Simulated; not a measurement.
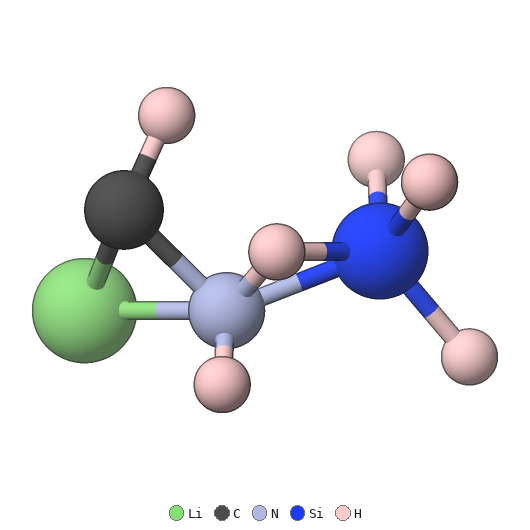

Starting geometry of the run.

Input file:

```yaml
crystal:
  periodic: [false, false, false]
  atoms:
    - {symbol: Li, position_ang: [-1.101625, 0.510946, 1.934275]}
    - {symbol: C, position_ang: [-0.165550, 1.386413, 0.529246]}
    - {symbol: N, position_ang: [0.212943, -0.097476, 0.680268]}
    - {symbol: Si, position_ang: [0.032547, -1.051580, -0.756240]}
    - {symbol: H, position_ang: [-0.684543, 1.497761, -0.432675]}
    - {symbol: H, position_ang: [0.659908, 0.130548, -0.281487]}
    - {symbol: H, position_ang: [1.124021, -0.196455, 1.111159]}
    - {symbol: H, position_ang: [-1.402256, -0.994031, -1.146145]}
    - {symbol: H, position_ang: [0.846063, -0.566914, -1.907256]}
    - {symbol: H, position_ang: [0.391001, -2.471991, -0.471245]}
basis:
  gaussian: {orbitals: def2-SVP}
hamiltonian: {xc: pbe, dispersion: d4}
relax: {f_tol: 0.03, max_steps: 250}
```

Command:

```sh
dft run in.yaml --threads 2 --pin off --events-out ev --progress --plain --max-ram 4352MiB
```

What the program printed (its end):

```
mean field -10693.49475290 eV, -392.9786838579 hartree, gradient 2.1e-5 eV, S^2 0.000000; 1 other end points of the search recorded, 0 dependent functions left out
the calculation of the forces begins
reference -10693.49481918 eV, -392.9786862938 hartree; 18, 18 occupied and 67, 67 virtual orbitals, 1010 factors
Total energy: -10693.68498605 eV, -392.9856747973 hartree
Atom 0 at    -0.976642     0.531918     1.954449 Å, force     0.002648     0.005793    -0.006597 eV/Å
Atom 1 at    -0.069683     1.247380     0.423172 Å, force     0.005373     0.005078     0.005604 eV/Å
Atom 2 at     0.172008    -0.263548     0.623915 Å, force     0.014726    -0.006600     0.024648 eV/Å
Atom 3 at    -0.033540    -1.283360    -0.809646 Å, force    -0.010803     0.005493    -0.024212 eV/Å
Atom 4 at    -0.753490     1.345605    -0.454140 Å, force     0.002362    -0.000896    -0.008546 eV/Å
Atom 5 at     0.878330     1.750391     0.130213 Å, force    -0.018104    -0.009318     0.011795 eV/Å
Atom 6 at     1.085234    -0.423199     1.071713 Å, force     0.004643     0.009382     0.000903 eV/Å
Atom 7 at    -1.467872    -1.144930    -1.242920 Å, force     0.001252     0.000693    -0.003507 eV/Å
Atom 8 at     0.851476    -0.878684    -1.964423 Å, force    -0.002826    -0.008750    -0.005490 eV/Å
Atom 9 at     0.226690    -2.734353    -0.472433 Å, force     0.000729    -0.000874     0.005401 eV/Å
Dipole moment:    -0.195779    -0.357564     0.690205 e Å
```

The run behind this (10 atoms in its input) needed 25 s of wall time on 2 threads of Arm Neoverse V2. The host was shared, so the time is rough. The program was a development build.
